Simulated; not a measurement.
# Y3C: which structure is lowest, part 2 of 3

Aim: relax 2 candidate structures of Y3C by the same steps and rank them by energy.

DFT PBE, scalar-relativistic, plane waves, PAW. Earlier steps stand in the parts before.

### Step 5. Rattled and relaxed without symmetry (candidate A)

Atoms are moved at random (σ = 0.1 Å a coordinate) and the cell is strained at random by about 1.5 %.

The input, input.yaml:

```yaml
crystal:
  lattice:
    - [4.5065670149, 0.0873096868, -0.0506020235]
    - [0.0873096868, 4.5053569602, 0.0416881602]
    - [-0.1012040471, 0.0833763205, 8.7292307353]
  atoms:
    - { symbol: "Y", position: [-0.0124595149, 0.5332089967, 0.2422849547] }
    - { symbol: "Y", position: [-0.0041293657, 0.4740832308, 0.7531478769] }
    - { symbol: "Y", position: [0.4855572264, 0.0169351273, 0.2372135502] }
    - { symbol: "Y", position: [0.4891623535, -0.0034974718, 0.7418396881] }
    - { symbol: "Y", position: [0.5113962249, 0.4746119704, 0.0034801682] }
    - { symbol: "Y", position: [0.5089442461, 0.4915377258, 0.493256978] }
    - { symbol: C, position: [0.0043955102, 0.0197939196, 0.515412531] }
    - { symbol: C, position: [0.0171333194, 0.9933265012, 1.0133642529] }
basis:
  ecutwfc: 420
kpoints:
  mp_grid: { grid: [6, 6, 4] }
hamiltonian:
  xc: pbe
scf:
  occupations: { method: gaussian, width: 0.1 }
output:
  forces: true
  stress: true
  eigenvalues: true
relax:
  adjacent_minimum: "off"
  f_tol: 0.015
  max_steps: 120
  cell: { stress_tol: 0.15 }
```

Launch:

```
$ dft run input.yaml --threads 1 --pin off --max-ram 2560MiB --backend cpu --events-out ev --progress --plain --runs-dir out
```

The program printed:

```text
Warning: RAYON_NUM_THREADS=1 ignored (pool sized by the plan → 1); use --threads N
Engine: dft, aarch64-unknown-linux-gnu
Pseudopotentials: kind: paw
Pseudopotential: Y, paw, valence charge 11, recommended cutoff 420 eV (normal), Y.paw
Pseudopotential: C, paw, valence charge 4, recommended cutoff 420 eV (normal), C.paw
Functional definition: PBE
  parameter kappa = 0.804
  parameter beta = 0.06672455060314922
  exchange = pbe_x(kappa = kappa, mu = beta*pi^2/3)
  correlation = pbe_c(beta = beta)
Crystal: 8 atoms, lattice volume = 177.130 Å³
Basis set: ecut = 420 eV, 3475 PW (Γ), exchange–correlation on 64×64×120 points (8 copies of the dense FFT grid, shifted against one another)
Bands: 45, of which v1, the nominal top of the filled ones, is band 37 counted from 1 (36 counted from 0)
Symmetry: 1 space group operations
Space group: P1 (ITA 1), of the structure as read, at distance tolerance 5.6e-5 Å
k-points: 76 of 144 (time reversal used)
Non-local potential: Y, projectors of the file, l = 0: 3, l = 1: 2, l = 2: 2, l = 3: 1
Non-local potential: C, projectors of the file, l = 0: 2, l = 1: 2, l = 2: 1
PAW form: soft (Blöchl's): semilocal exchange-correlation on the pseudo side does not see the compensation charge
PAW one-centre angular grid: Y, 590 points (default); XC on 64 Gauss nodes
PAW one-centre angular grid: C, 110 points (default); XC on 64 Gauss nodes
Initial density: superposition of atomic densities (neutral atoms: chi_scale 0, normalization atom), corrected by the library's trained network
Initial wavefunctions: pseudopotential atomic-orbital guess
Functional: x = pbe(κ = 0.804, μ = 0.2195149727645171), c = pbe(β = 0.06672455060314922)
SCF iter   1: F=—  HF=-23586.556370 eV  |F-HF|=—  |Δ(HF+E_count)|=         —  Δρ=3.65e-3  dr2=7.09e-2  ethr=1.77e-3  ⟨swp⟩=6.0  Hψ=13000  notcnv=0
preconditioner: auto → Kerker (q_TF=auto, 2.359 Å⁻¹)  [metal: Δε(μ)=0.003 eV  Ē_g=3.734 eV  σ=0.100 eV  W_gap=0.02  n_scr=38 (ndim 8)  ℏωp=14.2 eV  f_vac=0.000  D(μ)=8.91/eV (n_scr^D=76)]
SCF iter   2: F=—  HF=-23586.552102 eV  |F-HF|=—  |Δ(HF+E_count)|=   4.27e-3  Δρ=2.07e-3  dr2=1.32e-2  ethr=9.58e-5  ⟨swp⟩=1.0  Hψ=4034  notcnv=0
SCF iter   3: F=—  HF=-23586.550353 eV  |F-HF|=—  |Δ(HF+E_count)|=   1.75e-3  Δρ=7.67e-4  dr2=2.73e-3  ethr=1.79e-5  ⟨swp⟩=2.1  Hψ=3791  notcnv=0
SCF iter   4: F=—  HF=-23586.549921 eV  |F-HF|=—  |Δ(HF+E_count)|=   4.32e-4  Δρ=2.27e-4  dr2=2.00e-4  ethr=3.69e-6  ⟨swp⟩=2.0  Hψ=4272  notcnv=0
SCF iter   5: F=—  HF=-23586.549899 eV  |F-HF|=—  |Δ(HF+E_count)|=   2.23e-5  Δρ=1.08e-4  dr2=2.45e-5  ethr=2.70e-7  ⟨swp⟩=2.0  Hψ=4259  notcnv=0
SCF iter   6: F=—  HF=-23586.549911 eV  |F-HF|=—  |Δ(HF+E_count)|=   1.28e-5  Δρ=2.30e-5  dr2=1.24e-6  ethr=3.31e-8  ⟨swp⟩=2.0  Hψ=4210  notcnv=0
SCF iter   7: F=—  HF=-23586.549911 eV  |F-HF|=—  |Δ(HF+E_count)|=   2.63e-8  Δρ=7.01e-6  dr2=2.74e-7  ethr=1.68e-9  ⟨swp⟩=2.0  Hψ=4211  notcnv=0
SCF iter   8: F=-23586.549911 eV  HF=-23586.549911 eV  |F-HF|=2.06e-8  |Δ(HF+E_count)|=   8.61e-9  Δρ=2.28e-6  dr2=2.89e-8  ethr=1.35e-10  ⟨swp⟩=9.1  Hψ=11761  notcnv=0
SCF 1 converged in 8 iterations: F = -23586.549911 eV  dr2 = 2.89e-8
relax step   1: F+E_penalty+E_count = -23586.54991139 eV  Δ(F+E_penalty+E_count) = +0.000e0 eV  max|allowed force component| = 6.664e-1 eV/Å  Δτ_max = 0.0000 Å  P = -1.198 GPa  Ω = 177.130 Å³  (8 SCF iters, dr2 threshold 1.00e-7 eV, accepted)
Crystal: 8 atoms, lattice volume = 169.885 Å³
Basis set: ecut = 420 eV, 3343 PW (Γ), exchange–correlation on 64×64×120 points (8 copies of the dense FFT grid, shifted against one another)
Initial density: handed on by an earlier stage of this run
Initial wavefunctions: those handed on with the density
SCF iter   1: F=—  HF=-23586.580519 eV  |F-HF|=—  |Δ(HF+E_count)|=         —  Δρ=1.63e-2  dr2=2.80e0  ethr=3.10e-3  ⟨swp⟩=8.6  Hψ=13319  notcnv=0
preconditioner: auto → Kerker (q_TF=auto, 2.375 Å⁻¹)  [metal: Δε(μ)=0.006 eV  Ē_g=3.828 eV  σ=0.100 eV  W_gap=0.04  n_scr=38 (ndim 8)  ℏωp=14.5 eV  f_vac=0.000  D(μ)=8.55/eV (n_scr^D=76)]
SCF iter   2: F=—  HF=-23586.395057 eV  |F-HF|=—  |Δ(HF+E_count)|=   1.85e-1  Δρ=7.32e-3  dr2=2.16e-1  ethr=3.10e-3  ⟨swp⟩=1.0  Hψ=4028  notcnv=0
SCF iter   3: F=—  HF=-23586.362419 eV  |F-HF|=—  |Δ(HF+E_count)|=   3.26e-2  Δρ=3.16e-3  dr2=4.40e-2  ethr=2.92e-4  ⟨swp⟩=2.0  Hψ=3666  notcnv=0  defer=100
SCF iter   4: F=—  HF=-23586.354710 eV  |F-HF|=—  |Δ(HF+E_count)|=   7.71e-3  Δρ=7.96e-4  dr2=3.49e-3  ethr=5.94e-5  ⟨swp⟩=2.0  Hψ=4166  notcnv=0  defer=100
SCF iter   5: F=—  HF=-23586.354392 eV  |F-HF|=—  |Δ(HF+E_count)|=   3.18e-4  Δρ=3.51e-4  dr2=3.33e-4  ethr=4.71e-6  ⟨swp⟩=2.0  Hψ=4194  notcnv=0  defer=100
SCF iter   6: F=—  HF=-23586.354354 eV  |F-HF|=—  |Δ(HF+E_count)|=   3.82e-5  Δρ=1.71e-4  dr2=9.79e-5  ethr=4.51e-7  ⟨swp⟩=2.0  Hψ=4415  notcnv=0  defer=100
Step cancelled. What follows is not a result of the run: it is the report of the last solve that finished, which converged after 8 SCF iterations.
Free energy (F): -23586.549911 eV
Harris-Foulkes:  -23586.549911 eV  (|F-HF|=2.06e-8)
Internal energy: -23586.503759 eV  (E = F + TS)
E sigma→0 (E₀):  -23586.526835 eV
Entropy (-TS):   -0.046152 eV (-5.769 meV/atom)
Fermi energy:    11.496919 eV
--- Per-component energies (eV) ---
  E_band       = -539.208745
  E_kinetic    = 2006.391834
  E_local      = -3422.630618  (includes V_loc(G=0)·N_el)
  E_nonlocal   = 357.740049
  E_hartree    = 1082.673146
  E_xc         = -1136.664940
  E_vxc        = -1314.854392  (∫ρ·V_xc dr)
  E_paw        = -17149.406217  (= ΣΔE_a)
  E_vpaw       = -331.202989  (= ΣTr[D̂ρ^β])
  E_aug_tail   = 0.000025  (compensation charges beyond the density's cutoff)
  E_ewald      = -5324.607037
  E_smearing   = -0.046152  (= −TS)
  E_closure    = -0.000000  (closes the sum)
  Σ components = -23586.549911   (vs F -23586.549911, Δ=0.00e0)
--- Forces (eV/Å), atoms counted from 1 ---
  atom   1  Y      0.66642160     0.18223028    -0.00876163
  atom   2  Y      0.29945437     0.13439185    -0.20490299
  atom   3  Y     -0.24343934    -0.65611663     0.18226079
  atom   4  Y     -0.07601820    -0.56828531    -0.12197355
  atom   5  Y     -0.35500052     0.43792013    -0.55885895
  atom   6  Y     -0.22084559     0.07185616     0.21155640
  atom   7  C     -0.04620038     0.23235327     0.29824273
  atom   8  C     -0.02436907     0.16565391     0.20247782
  max |Σ_I F_I| component: 4.06e-5 eV/Å
--- Stress (GPa, compression-positive) ---
       -1.531404      -0.472463       0.442144
       -0.472463      -1.388807      -0.551544
        0.442144      -0.551544      -0.673669
  P = ⅓ Tr σ = -1.1980 GPa (-11.980 kbar)
--- Band table (eV; the first three rows and the last of 76) ---
  k-point 0: bands = ["-31.0911", "-30.9738", "-30.9040", "-30.8072", "-30.7591", "-30.7321", "-11.6944", "-11.6613", "-11.5059", "-11.4432", "-11.3231", "-11.1727", "-11.1167", "-10.9967", "-10.9764", "-10.9541", "-10.8874", "-10.7914", "-10.7628", "-10.6444", "-10.5024", "-10.4543", "-10.4380", "-10.3363", "2.1926", "2.7282", "7.7430", "7.8154", "9.5876", "9.6140", "9.7650", "10.0604", "10.2010", "10.3619", "10.5252", "10.5564", "10.8640", "10.9748", "11.1659", "11.2898", "11.7717", "12.1690", "12.6646", "13.0196", "13.0841"]
  k-point 1: bands = ["-31.0805", "-31.0037", "-30.8786", "-30.8077", "-30.7614", "-30.7354", "-11.6705", "-11.6333", "-11.4982", "-11.4745", "-11.3877", "-11.2707", "-11.0897", "-10.9768", "-10.9453", "-10.8890", "-10.8394", "-10.7994", "-10.7625", "-10.6216", "-10.5014", "-10.4862", "-10.4561", "-10.3603", "2.2624", "2.6426", "7.8924", "7.9911", "9.3190", "9.6620", "9.7050", "9.8230", "10.1338", "10.2497", "10.5330", "10.6029", "10.9600", "11.0857", "11.1603", "11.3610", "11.7595", "12.1554", "12.4036", "12.4702", "12.6622"]
  k-point 2: bands = ["-31.0580", "-31.0387", "-30.8585", "-30.8087", "-30.7649", "-30.7385", "-11.6280", "-11.5807", "-11.5620", "-11.4723", "-11.4206", "-11.3643", "-11.0540", "-10.9916", "-10.9073", "-10.8829", "-10.8180", "-10.7805", "-10.6759", "-10.5977", "-10.5788", "-10.4934", "-10.4683", "-10.3871", "2.4114", "2.4781", "8.1636", "8.1825", "9.1016", "9.1465", "9.8491", "9.9169", "9.9532", "10.0484", "10.6870", "10.8250", "10.9437", "11.1435", "11.4151", "11.4938", "11.6862", "11.7531", "11.8596", "11.9290", "13.4038"]
  k-point 75: bands = ["-30.9396", "-30.9219", "-30.8842", "-30.8719", "-30.8634", "-30.7790", "-11.8868", "-11.8061", "-11.4926", "-11.4804", "-11.4723", "-11.4019", "-11.3772", "-11.3337", "-10.7150", "-10.7019", "-10.6906", "-10.5908", "-10.5780", "-10.5582", "-10.5011", "-10.4671", "-10.4439", "-10.3843", "2.6592", "2.7338", "8.9990", "9.0749", "9.1124", "9.2060", "9.7154", "9.7570", "10.3085", "10.4137", "10.7611", "10.9396", "10.9676", "11.1564", "12.4079", "12.6034", "12.8392", "12.8828", "13.1123", "13.3496", "13.4811"]
End of that report.
Error: SIGTERM received: cancelled by the caller after 6 completed SCF iterations
```

Run time: 1.8 min. Hardware: 1 thread of Arm Neoverse V1, shared host.

Time ran out before the run ended; nothing from it is used below.

### Step 6. Candidate B: anti-ReO3 type (Pm-3m, No. 221)

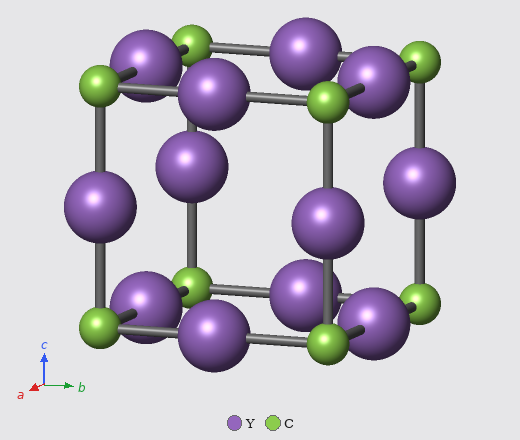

The start of candidate B, seen slightly off an axis (yttrium purple, carbon green); 1×1×1 cells, with atoms on the faces drawn twice.

```xyz
4
Lattice="4.8030 0.0000 0.0000 0.0000 4.8030 0.0000 0.0000 0.0000 4.8030" Properties=species:S:1:pos:R:3 pbc="T T T"
Y     2.4015    0.0000    0.0000
Y     0.0000    2.4015    0.0000
Y     0.0000    0.0000    2.4015
C     0.0000    0.0000    0.0000
```

### Step 7. Probe: one point at the start (candidate B)

The input, input.yaml:

```yaml
crystal:
  lattice:
    - [4.8029820534, 0.0, 0.0]
    - [0.0, 4.8029820534, 0.0]
    - [0.0, 0.0, 4.8029820534]
  atoms:
    - { symbol: "Y", position: [0.5, 0.0, 0.0] }
    - { symbol: "Y", position: [0.0, 0.5, 0.0] }
    - { symbol: "Y", position: [0.0, 0.0, 0.5] }
    - { symbol: C, position: [0.0, 0.0, 0.0] }
basis:
  ecutwfc: 420
kpoints:
  mp_grid: { grid: [4, 4, 4] }
hamiltonian:
  xc: pbe
scf:
  occupations: { method: gaussian, width: 0.1 }
  lower_state_search: "off"
output:
  forces: true
  stress: true
  eigenvalues: true
```

Launch:

```
$ dft run input.yaml --threads 1 --pin off --max-ram 2560MiB --backend cpu --events-out ev --progress --plain --runs-dir out
```

The program printed, shortened:

```text
[...]
SCF converged after 7 iterations
Free energy (F): -11795.913396 eV
[...]
E sigma→0 (E₀):  -11795.899669 eV
Entropy (-TS):   -0.027454 eV (-6.864 meV/atom)
Fermi energy:    8.684597 eV
[...]
--- Forces (eV/Å), atoms counted from 1 ---
  atom   1  Y     -0.00000000    -0.00000000     0.00000000
  atom   2  Y      0.00000000    -0.00000000     0.00000000
  atom   3  Y      0.00000000    -0.00000000     0.00000000
  atom   4  C     -0.00000000     0.00000000     0.00000000
[...]
--- Stress (GPa, compression-positive) ---
        5.298756       0.000000      -0.000000
       -0.000000       5.298756      -0.000000
        0.000000      -0.000000       5.298756
  P = ⅓ Tr σ = 5.2988 GPa (52.988 kbar)
--- Band table (eV; the first three rows and the last of 10) ---
[... band rows left out ...]
[...]
```

Wall time 2.4 s (1 thread of Arm Neoverse V1, shared host); peak memory 0.33 GiB.

The probe gives pressure 5.3 GPa, largest force 0.00 eV/Å, gap on this mesh none (metal). With stress or forces this large, a rough relaxation on a coarse mesh goes ahead of the careful one.

(Part 2 of 3 ends here.)
